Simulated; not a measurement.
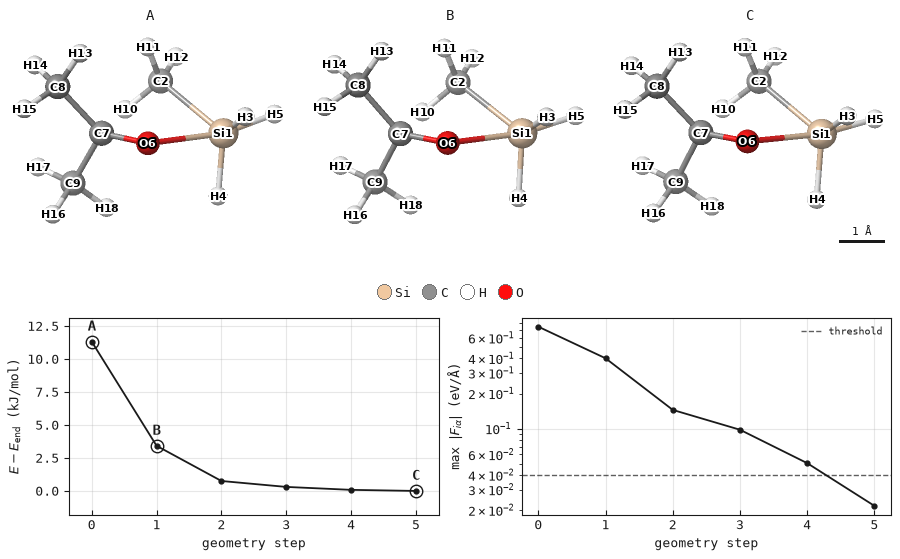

Frames of a constrained relaxation of C₄H₁₂OSi, marked on the history of the run. Style: ball-and-stick. Shown at a tilt.

The reaction that was planned forms Si1–O6, C2–C7 and breaks Si1–C2 (atoms numbered from 1 in input order).

The calculation used RKS PBE0-D4/def2-SVP. Settings: held fixed: the distance between atoms 1 (Si) and 6 (O), the distance between atoms 2 (C) and 7 (C), the distance between atoms 1 (Si) and 2 (C), counting from 1; force threshold 0.04 eV/Å; at most 150 steps.

Question: What happens along the run?

Answer: The energy falls by 11.3 kJ/mol in 5 geometry steps. Largest force component left free by the constraints: 0.75 eV/Å at the start, 0.022 eV/Å at the end. H17 moves most after the best rigid fit: 0.14 Å. By element the largest moves are H 0.14 Å, C 0.08 Å, O 0.06 Å, Si 0.04 Å. Near-neighbour distances that change, for instance: Si1–H3 1.455 → 1.493 Å, Si1–H4 1.462 → 1.500 Å, Si1–H5 1.492 → 1.529 Å, C2–H10 1.074 → 1.096 Å. Bond angles that change, for instance: H3–Si1–H4 121.0° → 117.5°, C2–Si1–H4 112.3° → 115.5°, H5–Si1–O6 168.4° → 171.0°. From step 0 to 1: H18 moves most (0.11 Å), energy −7.90 kJ/mol. From step 1 to 5: H10 moves most (0.10 Å), energy −3.42 kJ/mol.

```
step  E − E(0), kJ/mol  largest force component, eV/Å
   0              0.00                         0.7486
   1             -7.90                         0.4012
   2            -10.56                         0.1446
   3            -11.01                         0.0977
   4            -11.24                         0.0505
   5            -11.32                         0.0217
```

Cost: the PBE0-D4/def2-SVP run behind this (18 atoms in its input) needed 17 s (wall time) on 4 threads of AMD EPYC 7R13. Launch command: `dft run in.yaml --threads 4 --pin off --events-out ev --progress --plain --max-ram 46080MiB --backend cpu`. The host was shared, and the program was a development build.
